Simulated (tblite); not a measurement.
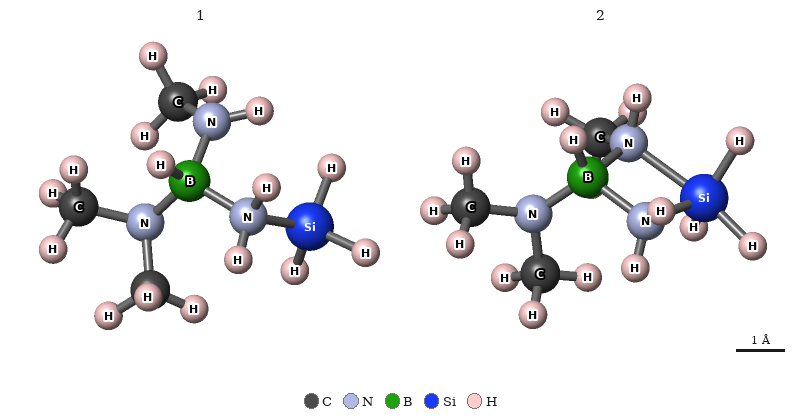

Two geometries of C₃H₁₆BN₃Si, drawn at one scale. One is the start of a relaxation, the other its converged end. A ball-and-stick model, seen at a tilt.

Computed with tblite 0.8.0, GFN2-xTB geometry optimisation, gas phase. 

**Which one is relaxed?**

Structure 2 is the relaxed one. After 150 geometry steps the energy has fallen by 199.9 kJ/mol. The atom that moves furthest after the best rigid fit is an H atom (1.47 Å). Largest moves by element: H 1.47 Å, C 0.99 Å, N 0.63 Å, Si 0.61 Å, B 0.22 Å. Some distances before and after: N–Si 3.013 → 1.990 Å, B–N 1.502 → 1.612 Å, N–Si 1.754 → 1.846 Å, B–N 1.534 → 1.603 Å. New bonds form: N–Si (3.01 → 1.99 Å). Among the angles between lasting bonds that change: H–Si–H 106.6° → 130.6°, B–N–Si 115.2° → 98.3°, N–Si–H 108.1° → 92.6°. Among other motions, torsion angles change about B–N by about 45°. The run took 1.1 s on 1 thread of Arm Neoverse V2, on a shared host.
